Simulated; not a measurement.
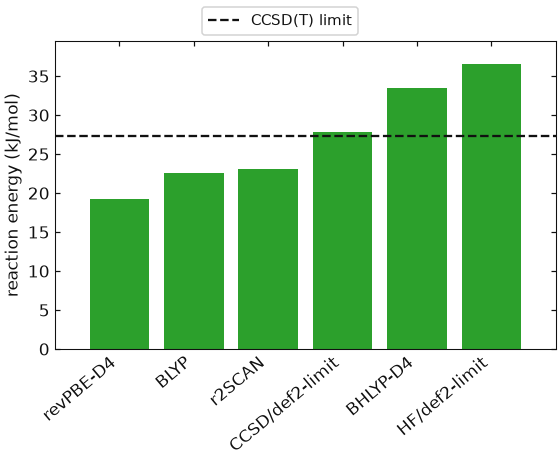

Electronic reaction energy of CH₉AlNPSi (C[SiH2]N[PH][AlH2]) + AsH₃ ([AsH3]) → CH₇AsSi (C[SiH2][AsH2]) + AlPNH₅ (N[PH][AlH2]) (SMILES in brackets) at several levels (functionals in def2-TZVPP unless a basis is named), isolated molecules at PBE0-D4 triple-zeta geometries, minima by their frequencies, no zero-point or thermal terms. The line is frozen-core CCSD(T) at the basis limit (MP2 extrapolated from triple and quadruple zeta, plus CCSD(T) less MP2 in a smaller set). No dispersion term is added to BLYP and r2SCAN.

### Which level comes closest to the line (CCSD(T) limit), and which misses most?

Closest CCSD/def2-limit (27.9 kJ/mol), against 27.3 kJ/mol; farthest HF/def2-limit (36.6 kJ/mol).

### What range do the values span, the line included?

From 19.2 kJ/mol (revPBE-D4) to 36.6 kJ/mol (HF/def2-limit).

Caveats: no scalar relativity up to krypton; outer-core shells are correlated without core-valence functions, which makes the correlated values less sure; one conformer of each flexible molecule.
